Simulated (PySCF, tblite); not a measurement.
# C2HO+: deprotonation

Aim: compute the deprotonation of C2HO+ (`[CH+]=C=O`).

Computed with tblite 0.8.0 and PySCF 2.14.0 and routines of our own; the level stands in each step. Atoms count from 0.

## 1. The system as given

4 atoms, charge 1, multiplicity 1; geometry from: start built from the parent or by distance geometry.

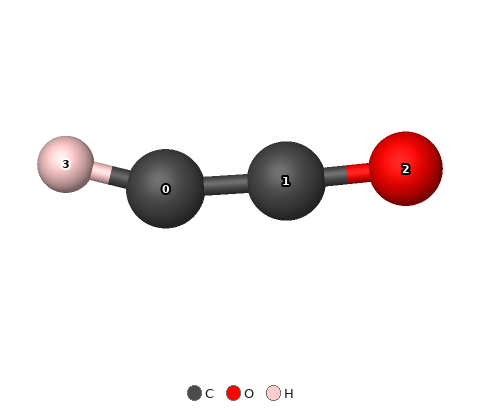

The starting geometry (carbon dark grey, oxygen red, hydrogen pink).

## 2. Optimising the geometry with GFN2-xTB

The job: settings as JSON, then the geometry in Å.

```
{"job": {"kind": "relax", "xc": "GFN2-xTB", "basis": "xTB"}, "charge": 1, "multiplicity": 1}
C     -0.689400     0.047200    -0.151800
C      0.546500     0.005300    -0.455900
O      1.780800    -0.059300    -0.713400
H     -1.617400     0.016300     0.403800
```

Command:

```console
> OMP_NUM_THREADS=1 python redox_run.py task.json out
```

One launch serves the whole session: the jobs run in the order shown.

The log of the run:

```text
step      E/eV     max force
  0    -221.10998    8.791
  1    -220.67765   21.722
  2    -221.62447    4.754
  3    -221.74167    2.134
  4    -221.76884    0.876
  5    -221.77294    0.257
  6    -221.77712    0.307
  7    -221.78424    0.769
  8    -221.79290    0.909
  9    -221.80116    0.728
 10    -221.80324    0.140
 11    -221.80353    0.075
 12    -221.80364    0.073
 13    -221.80374    0.027
 14    -221.80376    0.018
 15    -221.80378    0.010
 16    -221.80378    0.003
```

The steps of the relaxation: (the energy doesn't fall at every step)

```tsv
step	energy from step 0 (eV)	largest force (eV/Å)
0	0.0000	8.7910
1	0.4323	21.7224
2	-0.5145	4.7542
3	-0.6317	2.1344
4	-0.6589	0.8765
5	-0.6630	0.2571
6	-0.6671	0.3073
7	-0.6743	0.7693
8	-0.6829	0.9085
9	-0.6912	0.7278
10	-0.6933	0.1401
11	-0.6935	0.0747
12	-0.6937	0.0735
13	-0.6938	0.0273
14	-0.6938	0.0179
15	-0.6938	0.0104
16	-0.6938	0.0032
```

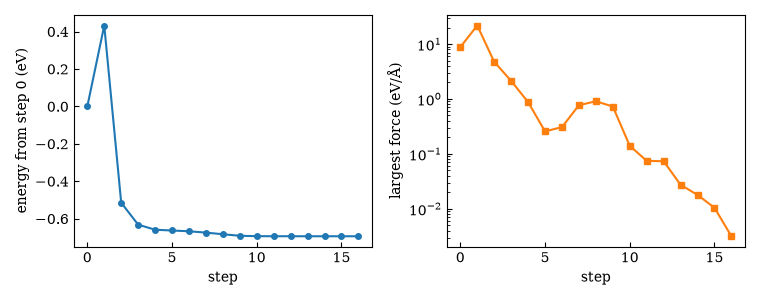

Energy and largest force along the relaxation.

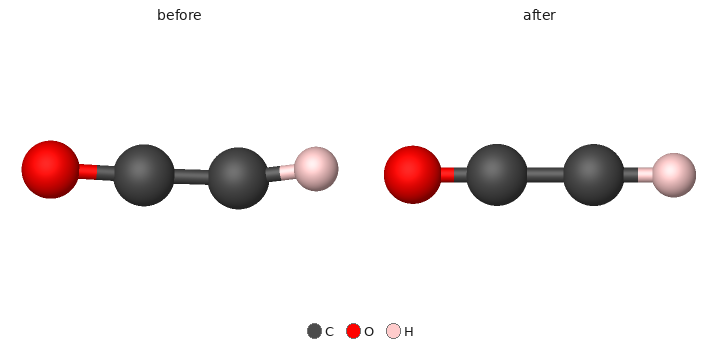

Before and after, at one scale.

Distances of close pairs at the start and the end, largest changes first:

```tsv
bond	before (Å)	after (Å)	change (Å)
C1–O2	1.263	1.133	-0.129
C0–C1	1.273	1.304	+0.031
C0–H3	1.082	1.079	-0.003
```

The end geometry stands in the next job.

## 3. Harmonic vibrations with GFN2-xTB

The job: settings as JSON, then the geometry in Å.

```
{"job": {"kind": "ir", "xc": "GFN2-xTB", "basis": "xTB"}, "charge": 1, "multiplicity": 1}
C     -0.628983     0.017436    -0.027140
C      0.613306    -0.011931    -0.423317
O      1.692919    -0.037575    -0.767658
H     -1.656774     0.041615     0.300767
```

The log of the run:

```text
mode    cm-1     km/mol
  1     441.9      7.95
  2     442.0      7.93
  3     502.8     54.63
  4     503.0     54.66
  5    1284.1     23.82
  6    2167.4     81.36
  7    3029.4    475.54
ZPE 50.067  H(298)-E 61.363  G(298)-E -6.842 kJ/mol  S 228.76 J/(mol K)
```

The strongest bands and the atoms that carry them (share of the mass-weighted mode):

```tsv
cm⁻¹	km/mol	atoms
442	8.0	H3 46 %, C1 40 %, O2 14 %
442	7.9	H3 46 %, C1 40 %, O2 14 %
503	54.6	H3 39 %, C1 31 %, C0 27 %
503	54.7	H3 39 %, C1 31 %, C0 27 %
1284	23.8	C0 57 %, O2 33 %
2167	81.4	C1 68 %, O2 27 %
3029	475.5	H3 90 %, C0 10 %
```

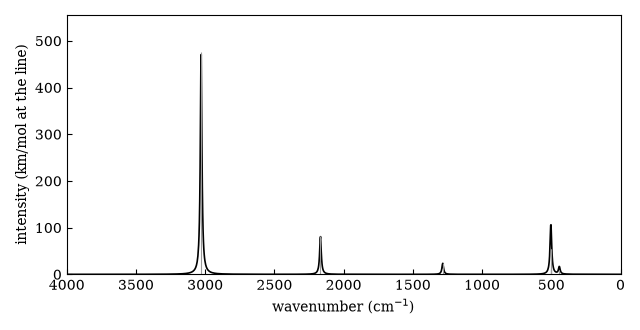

The infrared spectrum from these modes, unscaled. Lines are broadened to a width of 14 cm⁻¹ (Lorentzian).

## 4. Relaxing the molecule at PBE0-D3(BJ)/ma-def2-SVP

The job: settings as JSON, then the geometry in Å.

```
{"job": {"xc": "PBE0", "basis": "ma-def2-SVP", "d3": "d3bj", "grid": 1, "kind": "geom"}, "charge": 1, "multiplicity": 1}
C     -0.628983     0.017436    -0.027140
C      0.613306    -0.011931    -0.423317
O      1.692919    -0.037575    -0.767658
H     -1.656774     0.041615     0.300767
```

The log of the run:

```text
step   0  E = -151.22370746  max force = 0.029539
step   1  E = -151.22437072  max force = 0.002189
step   2  E = -151.22437630  max force = 0.000336
optimisation converged
```

It took 2.1 s on 1 thread of Arm Neoverse V1, shared host.

Step by step:

```tsv
step	energy from step 0 (eV)	largest force component (eV/Å)
0	0.0000	1.5190
1	-0.0180	0.1126
2	-0.0182	0.0173
```

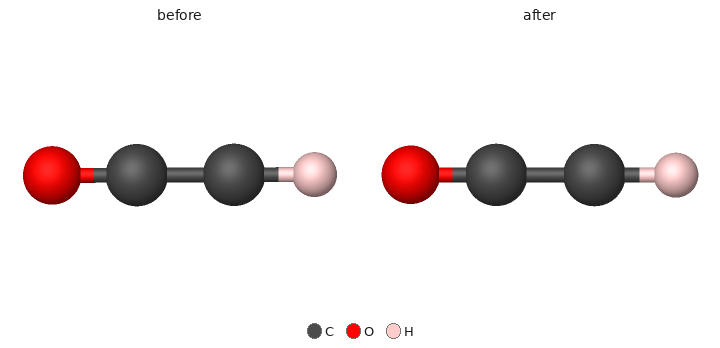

The geometry before (left) and after (right).

Close pairs (by a distance rule), those that changed most:

```tsv
bond	before (Å)	after (Å)	change (Å)
C0–H3	1.079	1.094	+0.014
C1–O2	1.133	1.146	+0.013
C0–C1	1.304	1.314	+0.010
```

The final coordinates are the input of the step that follows.

```tsv
at the end point	value
point group (found at 0.08 Å tolerance)	Cinfv
rotational constants (GHz, main isotopes)	10.617, 10.617
```

## 5. Harmonic vibrations (C2HO+): PBE0-D3(BJ)/ma-def2-SVP

The job: settings as JSON, then the geometry in Å.

```
{"job": {"xc": "PBE0", "basis": "ma-def2-SVP", "d3": "d3bj", "grid": 2, "kind": "hessian"}, "charge": 1, "multiplicity": 1}
C     -0.631416     0.015524    -0.021237
C      0.618166    -0.008458    -0.428473
O      1.708195    -0.029331    -0.782964
H     -1.671594     0.035000     0.315706
```

The log of the run:

```text
coarse grid: 3880 points
cycle   1  E = -151.0759930359  dE =  9.298e-01  |g| = 6.632e-01  |ddm| = 2.800e+00
cycle   2  E = -150.2790570159  dE =  7.969e-01  |g| = 1.995e+00  |ddm| = 1.796e+00
cycle   3  E = -151.1910808698  dE = -9.120e-01  |g| = 1.234e-01  |ddm| = 1.306e+00
cycle   4  E = -151.1933162797  dE = -2.235e-03  |g| = 7.549e-02  |ddm| = 2.003e-01
cycle   5  E = -151.1948295930  dE = -1.513e-03  |g| = 1.983e-02  |ddm| = 9.321e-02
cycle   6  E = -151.1949073423  dE = -7.775e-05  |g| = 4.463e-03  |ddm| = 1.962e-02
cycle   7  E = -151.1949120573  dE = -4.715e-06  |g| = 9.158e-04  |ddm| = 3.318e-03
final grid: 39000 points
cycle   8  E = -151.2243460607  dE =  2.082e-05  |g| = 1.306e-02  |ddm| = 2.662e-02
cycle   9  E = -151.2241298712  dE =  2.162e-04  |g| = 3.499e-02  |ddm| = 2.900e-02
cycle  10  E = -151.2243800328  dE = -2.502e-04  |g| = 7.255e-04  |ddm| = 2.171e-02
cycle  11  E = -151.2243801875  dE = -1.547e-07  |g| = 8.872e-05  |ddm| = 8.379e-04
cycle  12  E = -151.2243801894  dE = -1.897e-09  |g| = 2.786e-05  |ddm| = 1.137e-04
cycle  13  E = -151.2243801896  dE = -1.561e-10  |g| = 8.530e-06  |ddm| = 2.625e-05
cycle  14  E = -151.2243801896  dE = -1.762e-11  |g| = 6.057e-07  |ddm| = 8.143e-06
converged SCF energy = -151.2243801896

mode    cm-1
  1    -428.4
  2     389.4
  3     514.7
  4     950.5
  5    1279.9
  6    2214.8
  7    3291.2
ZPE 54.244  H(298)-E 65.212  G(298)-E -2.617 kJ/mol  S 227.50 J/(mol K)
```

It took 10 s on 1 thread of Arm Neoverse V1, shared host; peak memory 0.67 GiB.

Zero-point energy 54.24 kJ/mol (xTB gave 50.07). The log holds an imaginary mode, so this geometry is no minimum and the value is not that of one.

## 6. Geometry optimisation at PBE0-D3(BJ)/ma-def2-SVP

The job: settings as JSON, then the geometry in Å.

```
{"job": {"xc": "PBE0", "basis": "ma-def2-SVP", "d3": "d3bj", "grid": 1, "kind": "geom"}, "charge": 1, "multiplicity": 1}
C     -0.630380    -0.010382    -0.016631
C      0.617419     0.008718    -0.431558
O      1.708323    -0.032081    -0.782455
H     -1.677079     0.182595     0.289522
```

The log of the run:

```text
step   0  E = -151.22467287  max force = 0.011095
step   1  E = -151.17380610  max force = 0.288267
step   2  E = -151.21863271  max force = 0.085254
step   3  E = -151.22316154  max force = 0.045106
step   4  E = -151.22498328  max force = 0.004479
step   5  E = -151.22514402  max force = 0.005066
step   6  E = -151.22533255  max force = 0.005614
step   7  E = -151.22555793  max force = 0.006123
step   8  E = -151.22582359  max force = 0.006601
step   9  E = -151.22613024  max force = 0.007018
step  10  E = -151.22647509  max force = 0.007354
step  11  E = -151.22685110  max force = 0.007578
step  12  E = -151.22724664  max force = 0.007659
step  13  E = -151.22764629  max force = 0.007578
step  14  E = -151.21519216  max force = 0.042081
step  15  E = -151.22898444  max force = 0.018349
step  16  E = -151.22765705  max force = 0.030405
step  17  E = -151.22909386  max force = 0.011147
step  18  E = -151.22963581  max force = 0.001642
step  19  E = -151.22967107  max force = 0.000407
step  20  E = -151.22967410  max force = 0.000201
optimisation converged
```

Run time: 15 s. Hardware: 1 thread of Arm Neoverse V1, shared host.

The steps of the relaxation: (the energy doesn't fall at every step)

```tsv
step	energy from step 0 (eV)	largest force component (eV/Å)
0	0.0000	0.5705
1	1.3842	14.8233
2	0.1644	4.3839
3	0.0411	2.3194
4	-0.0084	0.2303
5	-0.0128	0.2605
6	-0.0180	0.2887
7	-0.0241	0.3149
8	-0.0313	0.3394
9	-0.0397	0.3609
10	-0.0490	0.3782
11	-0.0593	0.3897
12	-0.0700	0.3938
13	-0.0809	0.3897
14	0.2580	2.1639
15	-0.1173	0.9435
16	-0.0812	1.5635
17	-0.1203	0.5732
18	-0.1350	0.0844
19	-0.1360	0.0209
20	-0.1361	0.0103
```

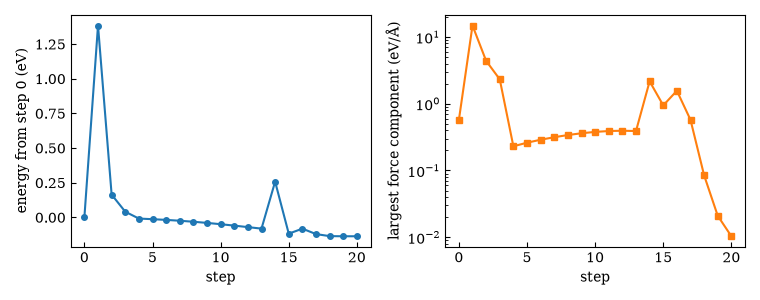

Energy and force, step by step.

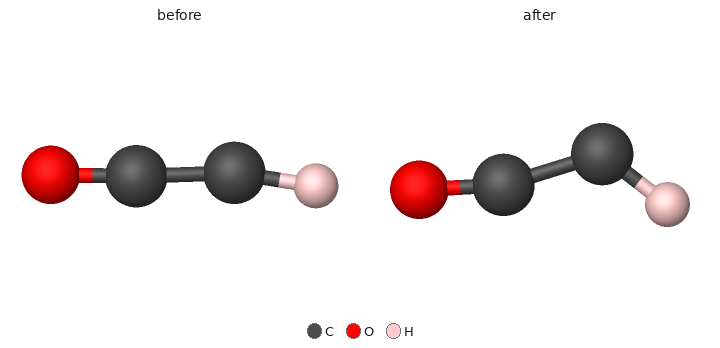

Before and after, at one scale.

Close pairs (by a distance rule), those that changed most:

```tsv
bond	before (Å)	after (Å)	change (Å)
C0–C1	1.315	1.387	+0.072
C1–O2	1.147	1.132	-0.015
C0–H3	1.107	1.106	-0.002
```

The final coordinates are the input of the step that follows.

```tsv
at the end point	value
point group (found at 0.08 Å tolerance)	Cs
rotational constants (GHz, main isotopes)	683.2, 10.651, 10.487
```

## 7. Harmonic vibrations (C₂HO+): PBE0-D3(BJ)/ma-def2-SVP

The job: settings as JSON, then the geometry in Å.

```
{"job": {"xc": "PBE0", "basis": "ma-def2-SVP", "d3": "d3bj", "grid": 2, "kind": "hessian"}, "charge": 1, "multiplicity": 1}
C     -0.668539    -0.333495     0.066289
C      0.571794     0.045586    -0.424532
O      1.642539     0.088098    -0.789576
H     -1.527532     0.348635     0.206696
```

The log of the run:

```text
coarse grid: 3880 points
cycle   1  E = -151.0821542487  dE =  8.668e-01  |g| = 6.712e-01  |ddm| = 2.435e+00
cycle   2  E = -150.4519479031  dE =  6.302e-01  |g| = 1.863e+00  |ddm| = 1.799e+00
cycle   3  E = -151.1946703069  dE = -7.427e-01  |g| = 1.420e-01  |ddm| = 1.273e+00
cycle   4  E = -151.1987318771  dE = -4.062e-03  |g| = 6.794e-02  |ddm| = 2.452e-01
cycle   5  E = -151.1999711270  dE = -1.239e-03  |g| = 2.147e-02  |ddm| = 1.013e-01
cycle   6  E = -151.2000945316  dE = -1.234e-04  |g| = 2.905e-03  |ddm| = 2.522e-02
cycle   7  E = -151.2000966397  dE = -2.108e-06  |g| = 5.452e-04  |ddm| = 2.705e-03
final grid: 39000 points
cycle   8  E = -151.2296550454  dE =  1.734e-05  |g| = 1.249e-02  |ddm| = 2.072e-02
cycle   9  E = -151.2294732399  dE =  1.818e-04  |g| = 3.259e-02  |ddm| = 2.885e-02
cycle  10  E = -151.2296858390  dE = -2.126e-04  |g| = 3.790e-04  |ddm| = 2.145e-02
cycle  11  E = -151.2296858805  dE = -4.150e-08  |g| = 1.576e-04  |ddm| = 6.796e-04
cycle  12  E = -151.2296858881  dE = -7.674e-09  |g| = 2.916e-05  |ddm| = 2.017e-04
cycle  13  E = -151.2296858887  dE = -6.051e-10  |g| = 1.340e-05  |ddm| = 7.741e-05
cycle  14  E = -151.2296858891  dE = -3.500e-10  |g| = 6.139e-06  |ddm| = 7.302e-05
cycle  15  E = -151.2296858893  dE = -2.052e-10  |g| = 1.960e-06  |ddm| = 9.658e-05
cycle  16  E = -151.2296858893  dE = -8.498e-12  |g| = 3.086e-07  |ddm| = 2.149e-05
converged SCF energy = -151.2296858893

mode    cm-1
  1     376.8
  2     487.1
  3     577.1
  4    1100.2
  5    2263.3
  6    3174.0
ZPE 47.722  H(298)-E 59.646  G(298)-E -13.169 kJ/mol  S 244.22 J/(mol K)
```

Wall time 11 s (1 thread of Arm Neoverse V1, shared host); peak memory 0.68 GiB.

Zero-point energy 47.72 kJ/mol (xTB gave 50.07).

## 8. Single point (C2HO+): M06-2X/ma-def2-TZVP

Geometry: PBE0-D3(BJ)/ma-def2-SVP.

The job: settings as JSON, then the geometry in Å.

```
{"job": {"kind": "sp", "xc": "M06-2X", "basis": "ma-def2-TZVP", "grid": 3}, "charge": 1, "multiplicity": 1}
C     -0.668539    -0.333495     0.066289
C      0.571794     0.045586    -0.424532
O      1.642539     0.088098    -0.789576
H     -1.527532     0.348635     0.206696
```

The log of the run:

```text
coarse grid: 18016 points
cycle   1  E = -151.3682477129  dE =  9.367e-01  |g| = 7.439e-01  |ddm| = 1.698e+00
cycle   2  E = -151.0629746067  dE =  3.053e-01  |g| = 1.534e+00  |ddm| = 1.099e+00
cycle   3  E = -151.5133360468  dE = -4.504e-01  |g| = 1.172e-01  |ddm| = 6.791e-01
cycle   4  E = -151.5158452986  dE = -2.509e-03  |g| = 3.310e-02  |ddm| = 1.063e-01
cycle   5  E = -151.5160717696  dE = -2.265e-04  |g| = 1.225e-02  |ddm| = 3.667e-02
cycle   6  E = -151.5161056818  dE = -3.391e-05  |g| = 4.233e-03  |ddm| = 1.002e-02
cycle   7  E = -151.5161114921  dE = -5.810e-06  |g| = 7.188e-04  |ddm| = 4.376e-03
final grid: 52128 points
cycle   8  E = -151.5163144726  dE = -3.196e-06  |g| = 1.474e-03  |ddm| = 9.352e-03
cycle   9  E = -151.5163136285  dE =  8.441e-07  |g| = 2.704e-03  |ddm| = 1.882e-03
cycle  10  E = -151.5163149467  dE = -1.318e-06  |g| = 1.050e-04  |ddm| = 1.166e-03
cycle  11  E = -151.5163149530  dE = -6.327e-09  |g| = 7.978e-05  |ddm| = 1.908e-04
converged SCF energy = -151.5163149530
```

Wall time 3 s (1 thread of Arm Neoverse V1, shared host).

## 9. Relaxing the molecule with GFN2-xTB

This step treats C2O.

The job: settings as JSON, then the geometry in Å.

```
{"job": {"kind": "relax", "xc": "GFN2-xTB", "basis": "xTB"}, "charge": 0, "multiplicity": 1}
C     -0.652300    -0.339600     0.061000
C      0.561100     0.054200    -0.447500
O      1.660000     0.080500    -0.786400
```

The log of the run:

```text
step      E/eV     max force
  0    -220.94033    3.642
  1    -220.91901    4.881
  2    -221.03464    0.284
  3    -221.03633    0.254
  4    -221.05574    0.127
  5    -221.05621    0.451
  6    -221.05839    0.051
  7    -221.05856    0.044
  8    -221.05864    0.019
  9    -221.05864    0.004
```

Step by step: (the energy doesn't fall at every step)

```tsv
step	energy from step 0 (eV)	largest force (eV/Å)
0	0.0000	3.6424
1	0.0213	4.8811
2	-0.0943	0.2836
3	-0.0960	0.2535
4	-0.1154	0.1270
5	-0.1159	0.4506
6	-0.1181	0.0506
7	-0.1182	0.0437
8	-0.1183	0.0192
9	-0.1183	0.0042
```

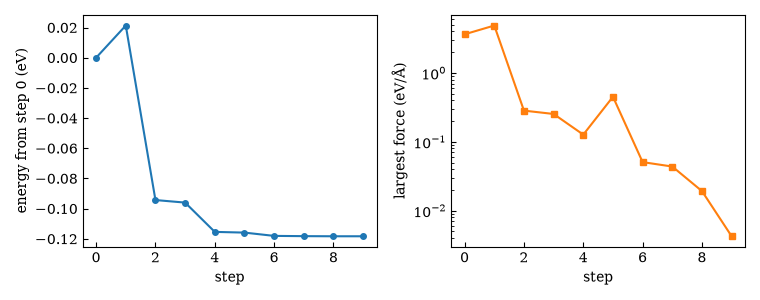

Energy and largest force along the relaxation.

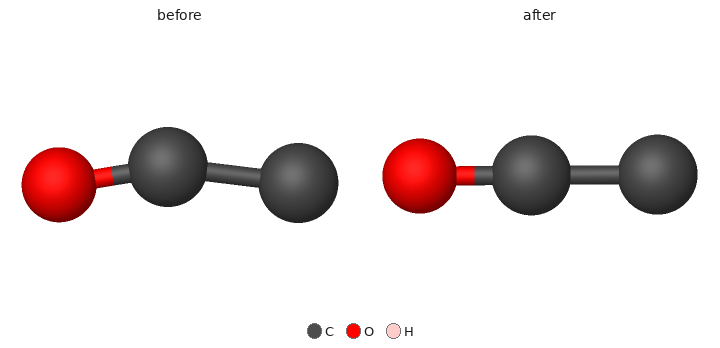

The geometry before (left) and after (right).

Distances of close pairs at the start and the end, largest changes first:

```tsv
bond	before (Å)	after (Å)	change (Å)
C0–C1	1.373	1.319	-0.055
C1–O2	1.150	1.164	+0.014
```

The final coordinates are the input of the step that follows.

[end of part 1 of 3]
